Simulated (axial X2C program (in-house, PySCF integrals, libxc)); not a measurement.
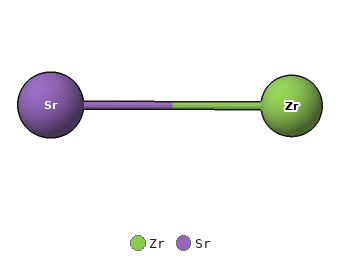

The molecule at the reference distance of 3.380 Å.

**ZrSr: relativistic diatomic calculation**

- system: ZrSr, single determinant with Ω = 2 (not the lowest found).
- method: PBE0, two-component X2C with atomic mean-field Coulomb and Gaunt terms, Zr dyall-cv3z, Sr dyall-cv3z (cores contracted) (axial X2C program (in-house, PySCF integrals, libxc))

## Log
```
two-component X2C + atomic mean field  PBE0
basis functions 294  fitting functions 1418  grid points 5806
iter        total energy     max residual
   1      -6774.343841820     1.25e+00
   2      -6774.392136422     1.34e-03
   3      -6774.392147902     8.31e-04
   4      -6774.392169053     2.73e-04
   5      -6774.392168829     2.59e-04
   6      -6774.392171374     2.73e-05
   7      -6774.392171451     1.13e-05
   8      -6774.392171472     6.16e-06
   9      -6774.392171489     3.09e-06
  10      -6774.392171493     1.26e-06
  11      -6774.392171494     3.42e-07
converged
one-electron -9835.49987340  Coulomb 3046.39945523  exact exchange -54.22688116  xc functional -166.10890044  nuclear repulsion 237.97318361  atomic mean-field constant -2.92915534
```

## The points of the curve

| R (Å) | E (hartree) | dipole (D; origin at the first atom, positive when the second is positive) | highest filled (eV) | lowest empty (eV) |
| --- | --- | --- | --- | --- |
| 3.177 | −6774.393616 | 0.93 | −3.50 | −2.00 |
| 3.279 | −6774.393236 | 0.88 | −3.51 | −1.94 |
| 3.380 | −6774.392171 | 0.83 | −3.51 | −1.95 |
| 3.498 | −6774.390326 | 0.78 | −3.50 | −1.97 |
| 3.617 | −6774.388054 | 0.74 | −3.48 | −1.99 |

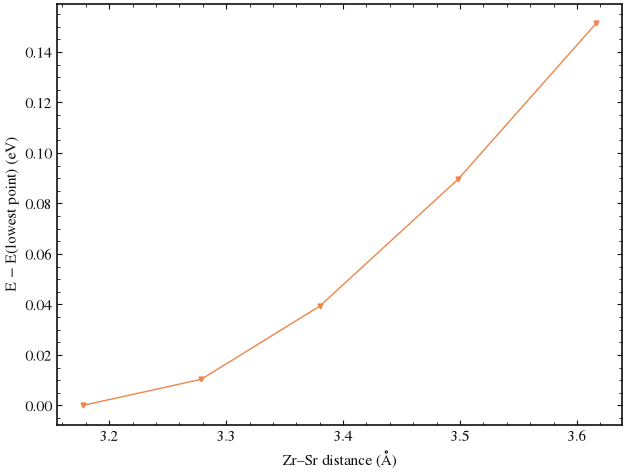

Energy at 5 bond lengths, for one set of occupations held fixed; the line joins the points. The lowest point is at 3.18 Å, the end of the range, so no minimum is bracketed. The lowest point lies 0.55 eV below Zr + Sr.

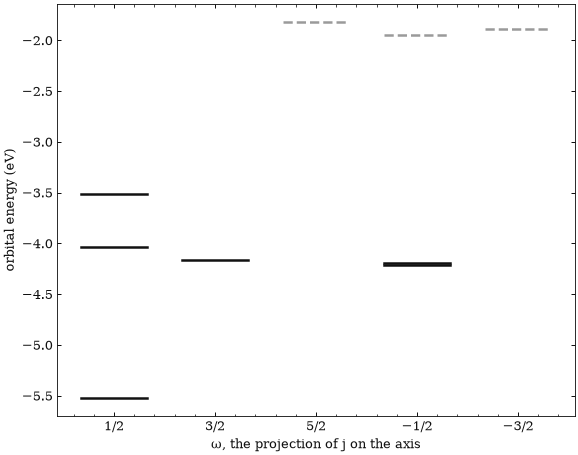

Orbital energies near the frontier at 3.38 Å, filled (solid) and empty (dashed). The highest filled spinor (1/2; 36 % Sr s, 18 % Sr p) lies at −3.51 eV, the lowest empty one (−1/2; 29 % Sr p, 25 % Sr s) at −1.95 eV.

## Input file
```
{"zs": [40, 38], "q": 0, "bas": ["dyall-cv3z", "dyall-cv3z"], "levels": ["PBE0", "HF", "PBEsol"], "cc": true, "r0": 3.39, "thr": -1.0, "nmax": 90, "npts": 10, "nst": 2, "ntry": 6}
```

The line is the task of a batch: nuclear charges, charge, bases, the levels to run, a first guess of the distance and further settings. This report covers PBE0 with spin-orbit coupling. The log is that of the reference distance 3.38 Å.

The run was one of a batch that the task file lists, launched with:
```bash
python <driver script> task.json out
```

## Key numbers

- outcome: converged
- hardware: 1 thread of Intel Xeon (Granite Rapids), 128 GiB of memory available, shared host
- wall time: 10 s

## Notes

Limits: 5 of the 10 points asked for were kept.
